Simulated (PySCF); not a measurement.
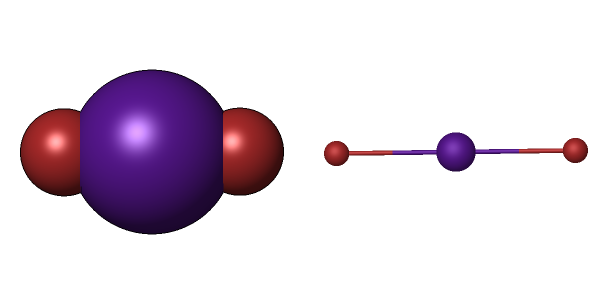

Two views of one molecule. Colours: caesium purple, bromine red.

State: charge −1, singlet. The geometry was computed by an optimisation with PBE0/def2-TZVPD with core potentials.

Question: Give the formula.

Answer: CsBr2(-), 3 atoms: 1 caesium and 2 bromine.

Question: Which point group does it belong to?

Answer: D∞h.

Question: How many bonds of each kind are drawn?

Answer: 2 Br–Cs. Sticks follow a distance rule.

More results for the same structure follow; atom numbers are the same in all pictures, views and colours differ.

Shape

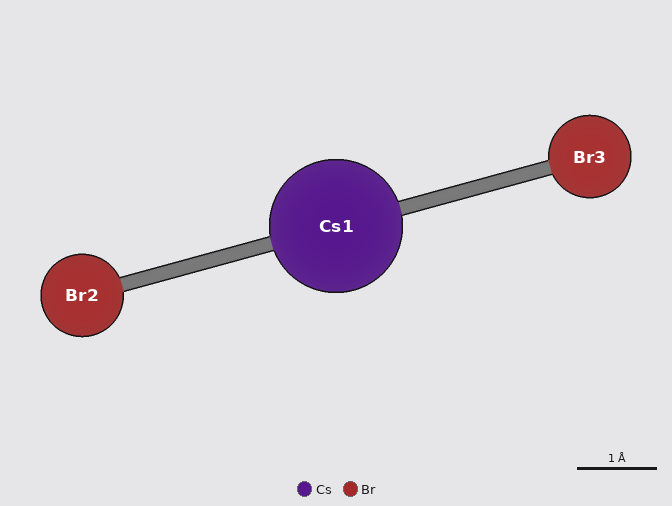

The atoms are numbered.

Give these bond angles: Br2–Cs1–Br3.

| angle | degrees |
| --- | --- |
| Br2–Cs1–Br3 | 180.0 |

Electronic properties

Level of theory: RKS-based PBE0, Cs def2-TZVPD with ECP46, Br def2-TZVPD; scalar-relativistic core potentials; density fitting (PySCF 2.14.0).

Predict the main results.

- HOMO energy (Kohn–Sham orbital): −2.68 eV
- mean static polarisability: 103.0 bohr³
- harmonic zero-point energy: 1.5 kJ/mol

The run warned: a mode under 25 cm-1 is near the numerical noise.

Vibrations

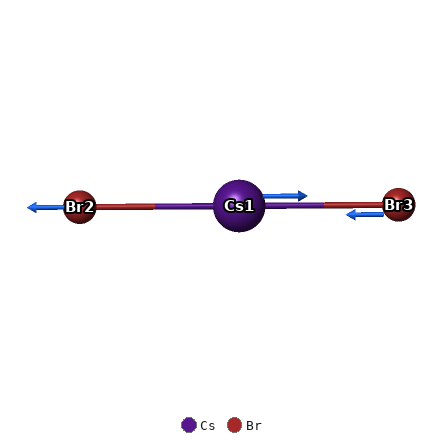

The arrows show one normal mode. Harmonic vibrations computed with RKS-based PBE0, Cs def2-TZVPD with ECP46, Br def2-TZVPD; scalar-relativistic core potentials; density fitting (PySCF 2.14.0) at a stationary point of the same level.

Question: Describe the motion.

Answer: Mostly out-of-phase stretching of 2 Cs–Br bonds.

Question: Estimate its harmonic wavenumber.

Answer: 117 cm⁻¹, symmetry σu+ in D∞h, infrared intensity 52 km/mol; it is mode 4 of 4 counted from the lowest.

The run warned: a mode under 25 cm-1 is near the numerical noise.

Charges

The questions are on atomic polar tensor charges. Level of theory: RKS-based PBE0, Cs def2-TZVPD with ECP46, Br def2-TZVPD; scalar-relativistic core potentials; density fitting (PySCF 2.14.0).

Give the atomic polar tensor charges atom by atom.

| atom | value (e) |
| --- | --- |
| Cs1 | 0.94 |
| Br2 | −0.97 |
| Br3 | −0.97 |

The run warned: a mode under 25 cm-1 is near the numerical noise.

Its softest mode lies under 30 cm⁻¹, so another, bent or twisted shape can't be ruled out.

The PySCF run behind this (3 atoms in its input) took 33 s of wall time on 4 threads (processor not recorded).
